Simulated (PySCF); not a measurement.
# HF⁻: changing the method, part 2 of 2

PySCF 2.14.0; each run moves one setting of the base script, with the edits that it forces. The steps go on from the part before.

### Step 6. Wb97m-v (UKS)

Variant 4 changes functional: none (Hartree–Fock) → wb97m-v; SCF type: UHF → UKS; step after the SCF: tda → analyze.

input.py

```python
from pyscf import gto, dft

mol = gto.M(
    atom='H 0 0 0; F 0 0 0.931',
    basis='cc-pvtz-dk',
    charge=-1,
    spin=1,
    verbose=4,
)
mf = dft.UKS(mol, xc='wb97m-v')
mf = mf.sfx2c1e()
mf.kernel()
mf.analyze()
print('orbital energies (hartree):', [e[max(0, n-3):n+3].round(4) for e, n in zip(mf.mo_energy, mol.nelec)])
```

Run with:

```console
> OMP_NUM_THREADS=1 python input.py
```

Log:

```text
[... 37 set-up lines left out, the same as in an earlier log ...]
XC functionals = wb97m-v
    N. Mardirossian and M. Head-Gordon.,  J. Chem. Phys. 144, 214110 (2016)
[... 8 set-up lines left out, the same as in an earlier log ...]
** Following is NLC and NLC Grids **
NLC functional = wb97m-v
[... 16 set-up lines left out, the same as in an earlier log ...]
init E= -100.395126905096
[... the frontier-level lines of each cycle are left out ...]

cycle= 1 E= -100.357309813487  delta_E= 0.0378  |g|= 0.419  |ddm|= 2.04
cycle= 2 E= -100.359499724584  delta_E= -0.00219  |g|= 0.478  |ddm|= 0.671
cycle= 3 E= -100.416031508642  delta_E= -0.0565  |g|= 0.0229  |ddm|= 0.209
cycle= 4 E= -100.416358125352  delta_E= -0.000327  |g|= 0.00368  |ddm|= 0.0949
cycle= 5 E= -100.416380748057  delta_E= -2.26e-05  |g|= 0.000826  |ddm|= 0.0341
cycle= 6 E= -100.416381672618  delta_E= -9.25e-07  |g|= 0.000143  |ddm|= 0.00757
cycle= 7 E= -100.416381681648  delta_E= -9.03e-09  |g|= 2.99e-05  |ddm|= 0.000353
cycle= 8 E= -100.416381682254  delta_E= -6.07e-10  |g|= 6.86e-06  |ddm|= 9.72e-05
Extra cycle  E= -100.41638168229  delta_E= -3.58e-11  |g|= 3.22e-06  |ddm|= 6.25e-06
converged SCF energy = -100.41638168229  <S^2> = 0.75034859  2S+1 = 2.0003486
**** SCF Summaries ****
Total Energy =                        -100.416381682290250
Nuclear Repulsion Energy =               5.115569171084855
One-electron Energy =                 -153.627848925316187
Two-electron Energy =                   48.095898071941079
Two-electron Coulomb Energy =           59.130335011592862
DFT Exchange-Correlation Energy =      -11.034436939651787
**** MO energy ****
                             alpha | beta                alpha | beta
MO #1   energy= -24.5709617870441  | -24.5655046351981  occ= 1 | 1
MO #2   energy= -1.00196707852288  | -0.98912597801891  occ= 1 | 1
MO #3   energy= -0.338261191607335 | -0.321309552545904 occ= 1 | 1
MO #4   energy= -0.201977099292867 | -0.196065667513716 occ= 1 | 1
MO #5   energy= -0.201977099289935 | -0.196065667510711 occ= 1 | 1
MO #6   energy= 0.144373945145919  | 0.406272791480024  occ= 1 | 0
MO #7   energy= 0.715071523356158  | 0.803454379783393  occ= 0 | 0
MO #8   energy= 0.974334260661799  | 0.979807814114659  occ= 0 | 0
MO #9   energy= 1.03252556673787   | 1.07545240565527   occ= 0 | 0
MO #10  energy= 1.032525566743     | 1.07545240566026   occ= 0 | 0
MO #11  energy= 1.15580444508811   | 1.17404874121069   occ= 0 | 0
MO #12  energy= 1.155804445098     | 1.17404874121953   occ= 0 | 0
MO #13  energy= 1.54929630777517   | 1.60609488446949   occ= 0 | 0
MO #14  energy= 1.65709075138369   | 1.71533324957195   occ= 0 | 0
MO #15  energy= 2.35925535446194   | 2.3618539083133    occ= 0 | 0
MO #16  energy= 2.35925539732356   | 2.36185409784772   occ= 0 | 0
MO #17  energy= 2.41598580558638   | 2.45253115174587   occ= 0 | 0
MO #18  energy= 2.62532355866749   | 2.6448495793455    occ= 0 | 0
MO #19  energy= 2.6253235586797    | 2.64484957935777   occ= 0 | 0
MO #20  energy= 3.23219167350456   | 3.27829540514835   occ= 0 | 0
MO #21  energy= 3.66021838412443   | 3.7046775823895    occ= 0 | 0
MO #22  energy= 3.66021902393997   | 3.70467819794575   occ= 0 | 0
MO #23  energy= 3.94921936233631   | 4.00792587559037   occ= 0 | 0
MO #24  energy= 3.94921936235526   | 4.00792587561129   occ= 0 | 0
MO #25  energy= 4.21917200040414   | 4.34517210980201   occ= 0 | 0
MO #26  energy= 4.28360343480931   | 4.37246761999438   occ= 0 | 0
MO #27  energy= 4.28360343482103   | 4.37246762000628   occ= 0 | 0
MO #28  energy= 5.00706875589164   | 5.11156516458886   occ= 0 | 0
MO #29  energy= 5.26662655059893   | 5.29260656611321   occ= 0 | 0
MO #30  energy= 5.26662655060076   | 5.29260656611501   occ= 0 | 0
MO #31  energy= 6.17989454617894   | 6.20477008248209   occ= 0 | 0
MO #32  energy= 7.335831465833     | 7.33824073291519   occ= 0 | 0
MO #33  energy= 7.3358314658332    | 7.3382407329154    occ= 0 | 0
MO #34  energy= 7.51120330328402   | 7.51899741298274   occ= 0 | 0
MO #35  energy= 7.51120504795554   | 7.5189989190614    occ= 0 | 0
MO #36  energy= 8.28925194427625   | 8.31625285387108   occ= 0 | 0
MO #37  energy= 8.28925194429405   | 8.31625285388871   occ= 0 | 0
MO #38  energy= 8.35342429799355   | 8.37850839329293   occ= 0 | 0
MO #39  energy= 8.75422005230204   | 8.76087621671548   occ= 0 | 0
MO #40  energy= 8.75422037157303   | 8.76087671566383   occ= 0 | 0
MO #41  energy= 9.17555027713144   | 9.19066998524617   occ= 0 | 0
MO #42  energy= 9.17555027715012   | 9.19066998526496   occ= 0 | 0
MO #43  energy= 9.51787589484661   | 9.53744898264972   occ= 0 | 0
MO #44  energy= 12.0525346920456   | 12.0992619371836   occ= 0 | 0

To work with the spin densities directly, `use mulliken_meta_spin()` only printing them here.

 ** Mulliken spin pop alpha/beta on meta-lowdin orthogonal AOs **
 ** Mulliken Spin Density (per AO)  **
spin_pop of  0 H 1s        0.47395
spin_pop of  0 H 2s        0.34098
spin_pop of  0 H 3s        0.02029
spin_pop of  0 H 2px       0.00038
spin_pop of  0 H 2py       0.00038
spin_pop of  0 H 2pz       0.00070
spin_pop of  0 H 3px      -0.00000
spin_pop of  0 H 3py      -0.00000
spin_pop of  0 H 3pz       0.00303
spin_pop of  0 H 3dxy      0.00000
spin_pop of  0 H 3dyz     -0.00001
spin_pop of  0 H 3dz^2     0.00214
spin_pop of  0 H 3dxz     -0.00001
spin_pop of  0 H 3dx2-y2    0.00000
spin_pop of  1 F 1s        0.00000
spin_pop of  1 F 2s        0.04768
spin_pop of  1 F 3s        0.00676
spin_pop of  1 F 4s        0.00339
spin_pop of  1 F 2px      -0.00031
spin_pop of  1 F 2py      -0.00031
spin_pop of  1 F 2pz       0.08072
spin_pop of  1 F 3px      -0.00010
spin_pop of  1 F 3py      -0.00010
spin_pop of  1 F 3pz       0.00622
spin_pop of  1 F 4px      -0.00002
spin_pop of  1 F 4py      -0.00002
spin_pop of  1 F 4pz       0.00507
spin_pop of  1 F 3dxy      0.00000
spin_pop of  1 F 3dyz      0.00006
spin_pop of  1 F 3dz^2     0.00613
spin_pop of  1 F 3dxz      0.00006
spin_pop of  1 F 3dx2-y2    0.00000
spin_pop of  1 F 4dxy      0.00000
spin_pop of  1 F 4dyz     -0.00000
spin_pop of  1 F 4dz^2     0.00200
spin_pop of  1 F 4dxz     -0.00000
spin_pop of  1 F 4dx2-y2    0.00000
spin_pop of  1 F 4f-3      0.00000
spin_pop of  1 F 4f-2      0.00000
spin_pop of  1 F 4f-1      0.00001
spin_pop of  1 F 4f+0      0.00094
spin_pop of  1 F 4f+1      0.00001
spin_pop of  1 F 4f+2      0.00000
spin_pop of  1 F 4f+3      0.00000
 ** Mulliken Spin Density (per atom)  **
spin density of  0 H =      0.84184
spin density of  1 F =      0.15816
 ** Mulliken pop alpha/beta on meta-lowdin orthogonal AOs **
 ** Mulliken pop       alpha | beta **
pop of  0 H 1s        0.73525 | 0.26129
pop of  0 H 2s        0.34468 | 0.00370
pop of  0 H 3s        0.02372 | 0.00343
pop of  0 H 2px       0.00158 | 0.00120
pop of  0 H 2py       0.00158 | 0.00120
pop of  0 H 2pz       0.00088 | 0.00018
pop of  0 H 3px       0.00001 | 0.00001
pop of  0 H 3py       0.00001 | 0.00001
pop of  0 H 3pz       0.00333 | 0.00030
pop of  0 H 3dxy      0.00000 | 0.00000
pop of  0 H 3dyz      0.00000 | 0.00001
pop of  0 H 3dz^2     0.00218 | 0.00004
pop of  0 H 3dxz      0.00000 | 0.00001
pop of  0 H 3dx2-y2    0.00000 | 0.00000
pop of  1 F 1s        1.00000 | 1.00000
pop of  1 F 2s        0.96416 | 0.91648
pop of  1 F 3s        0.00792 | 0.00116
pop of  1 F 4s        0.00347 | 0.00008
pop of  1 F 2px       0.99645 | 0.99676
pop of  1 F 2py       0.99645 | 0.99676
pop of  1 F 2pz       0.89164 | 0.81092
pop of  1 F 3px       0.00149 | 0.00159
pop of  1 F 3py       0.00149 | 0.00159
pop of  1 F 3pz       0.00658 | 0.00036
pop of  1 F 4px       0.00013 | 0.00015
pop of  1 F 4py       0.00013 | 0.00015
pop of  1 F 4pz       0.00523 | 0.00016
pop of  1 F 3dxy      0.00000 | 0.00000
pop of  1 F 3dyz      0.00029 | 0.00024
pop of  1 F 3dz^2     0.00773 | 0.00160
pop of  1 F 3dxz      0.00029 | 0.00024
pop of  1 F 3dx2-y2    0.00000 | 0.00000
pop of  1 F 4dxy      0.00000 | 0.00000
pop of  1 F 4dyz      0.00002 | 0.00002
pop of  1 F 4dz^2     0.00216 | 0.00015
pop of  1 F 4dxz      0.00002 | 0.00002
pop of  1 F 4dx2-y2    0.00000 | 0.00000
pop of  1 F 4f-3      0.00000 | 0.00000
pop of  1 F 4f-2      0.00000 | 0.00000
pop of  1 F 4f-1      0.00003 | 0.00002
pop of  1 F 4f+0      0.00109 | 0.00014
pop of  1 F 4f+1      0.00003 | 0.00002
pop of  1 F 4f+2      0.00000 | 0.00000
pop of  1 F 4f+3      0.00000 | 0.00000
In total             6.00000 | 5.00000
 ** Mulliken atomic charges   ( Nelec_alpha | Nelec_beta ) **
charge of  0H =     -0.38460  (     1.11322      0.27138 )
charge of  1F =     -0.61540  (     4.88678      4.72862 )
Dipole moment(X, Y, Z, Debye):  0.00000, -0.00000, -1.33254
orbital energies (hartree): [array([-0.202 , -0.202 ,  0.1444,  0.7151,  0.9743,  1.0325]), array([-0.3213, -0.1961, -0.1961,  0.4063,  0.8035,  0.9798])]
```

Wall time 19 s (1 thread of Arm Neoverse V2, shared host).

Outcome: E(SCF) = -100.416382 Eh, 8 cycles, ⟨S²⟩ = 0.750.

### Step 7. All runs together

The summary covers parts 1 to 2.

```tsv
run	E(SCF) (hartree)	from base (eV)	cycles	gap, α spin (eV)	after the SCF
base	-100.010215	0	10	19.47	lowest root found 10.75 eV
gradient	-100.010215	0.0000	10	19.47	n/a
o3lyp (UKS)	-100.421772	not comparable	8	11.57	n/a
TDHF	-100.010215	0.0000	10	19.47	lowest root found 10.65 eV
wb97m-v (UKS)	-100.416382	not comparable	8	15.53	n/a
```

Wall time on 1 thread of Arm Neoverse V2, shared host, start-up included: base 1.6 s; gradient 0.86 s; o3lyp (UKS) 1.5 s; TDHF 2.6 s; wb97m-v (UKS) 19 s.

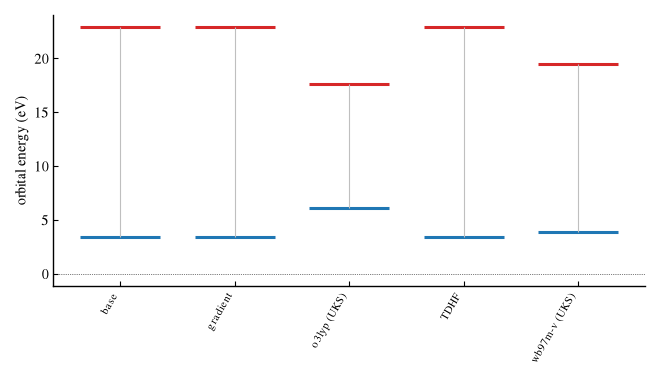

Highest filled (blue) and lowest empty (red) level of each run. Open-shell runs show the α spin alone.

What this shows: The highest filled level of this anion is positive: the basis lacks diffuse functions or the electron is not bound, so these numbers hang on the basis. A lower total energy from another functional means nothing by itself. The dearest run is “wb97m-v (UKS)”, at 19 s against 1.6 s.
